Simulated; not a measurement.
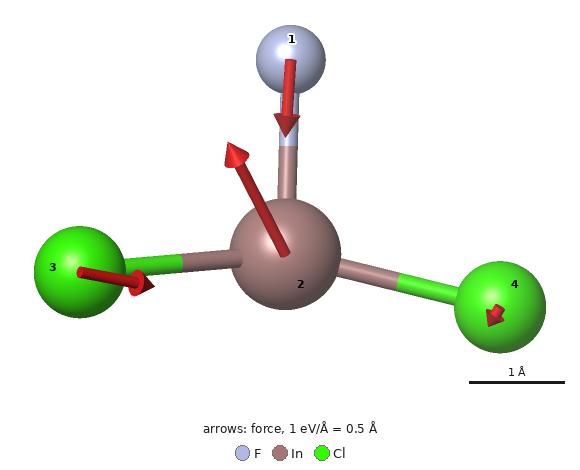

Starting geometry of InCl2F with the computed forces as red arrows. A ball-and-stick model, seen at a tilt.

The run was meant to prepare an end point of a later path (inversion) calculation, from a guessed geometry; whether the relaxed structure still is that end point isn't judged here.

All numbers below come from RKS r2SCAN-D4/def2-SVP.

The input:
```yaml
crystal:
  periodic: [false, false, false]
  atoms:
    - { symbol: F, position_ang: [0.3061, 0.9396, 1.4505] }
    - { symbol: In, position_ang: [-0.3276, -0.2681, -0.0787] }
    - { symbol: Cl, position_ang: [1.5262, -1.9677, 0.0679] }
    - { symbol: Cl, position_ang: [-1.4492, 1.2359, -1.46] }
basis:
  gaussian: { orbitals: def2-SVP }
hamiltonian:
  xc: r2scan
  dispersion: d4
relax:
  f_tol: 0.015
  max_steps: 40
```

Run as
```bash
dft run input.yaml --threads 1 --pin off --max-ram 2048MiB --backend cpu --events-out ev --progress --plain --runs-dir out
```

### Is this structure relaxed? If not, where do the atoms go?

It isn't relaxed: the largest force vector, on In2, is 3.04 eV/Å. The final displacements follow the starting forces only in part (cosine between the two patterns 0.56). The atom that moves furthest after the best rigid fit is In2 (0.47 Å). Largest moves by element: In 0.47 Å, Cl 0.42 Å, F 0.28 Å. Near-neighbour distances that change, for instance: In2–Cl3 2.519 → 2.319 Å, F1–In2 2.049 → 1.944 Å, In2–Cl4 2.330 → 2.319 Å. Among the angles between lasting bonds that change: Cl3–In2–Cl4 145.5° → 123.2°, F1–In2–Cl3 97.3° → 118.5°, F1–In2–Cl4 102.2° → 118.4°. After 4 geometry steps the energy has fallen by 0.791 eV. Largest force component: 2.6 eV/Å at the start, 0.003 eV/Å at the end.

The r2SCAN-D4/def2-SVP relaxation behind this (4 atoms in its input) took 35 s on one thread (processor not recorded). The program was a development build.
